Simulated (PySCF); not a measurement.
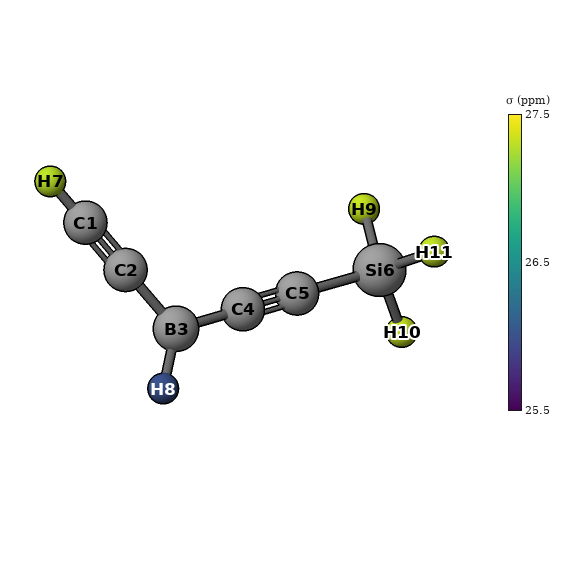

Atoms are coloured by their isotropic NMR shieldings (H only, the others grey). The geometry was computed by an optimisation with GFN2-xTB. No frequency run is at hand to confirm it as a minimum. Properties computed with GIAO PBE0/pcSseg-1 NMR shielding, non-relativistic, gas phase (PySCF 2.14.0).

Give the isotropic NMR shieldings of the H atoms atom by atom.

```tsv
atom	σ (ppm)
H7	27.29
H8	26.00
H9	27.32
H10	27.33
H11	27.30
```

The geometry is semi-empirical. Around B, Si such bond lengths and angles can be off by a tenth of an ångström or more and by several degrees, and values that hang on the shape move with them.

Timing: the PBE0/pcSseg-1 NMR shielding run behind this (11 atoms in its input) took 21 s of wall time on one thread of Arm Neoverse N1, with a peak memory of 0.62 GiB. The host was shared with other jobs.
